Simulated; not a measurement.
```xyz
5
charge -1, multiplicity 1
N    -1.0438   -0.6052   -0.7602
C     0.0062   -0.2564   -0.1843
Si    1.5723    0.0726    0.5292
H    -1.8170   -0.7953   -0.1136
H     1.2823    1.5842    0.5289
```

What structure does this define?

It has 5 atoms: 1 carbon, 2 hydrogen, 1 nitrogen and 1 silicon (CH2NSi(-)). The point group is C1. Coordination: 1 N bent; 1 C linear; 1 Si bent.

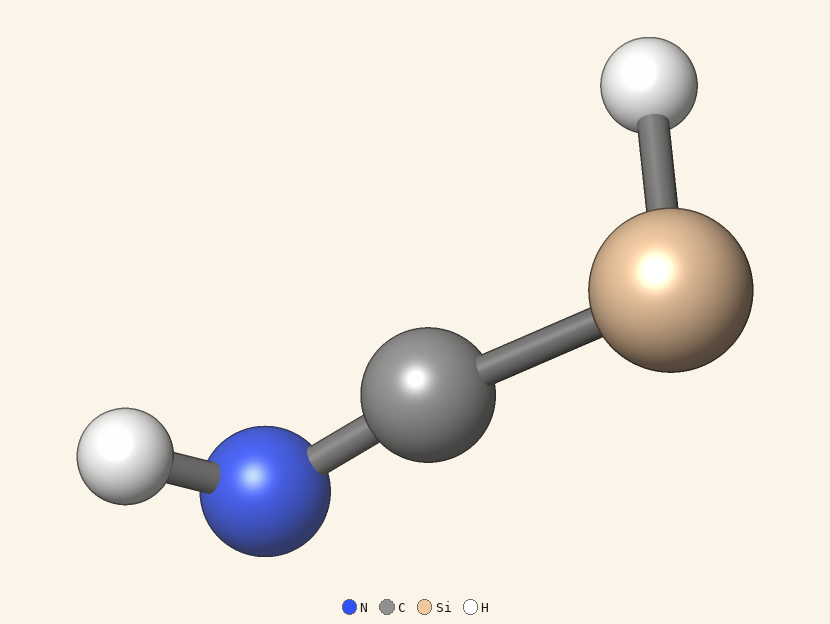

Figure made from data computed with an electronic-structure code.

Run time: the PBE-D4/def2-TZVPPD run behind this (5 atoms in its input) took 1.1 s of wall time on 2 threads of Arm Neoverse V2. The host was shared, so the time is rough. The program was a development build.
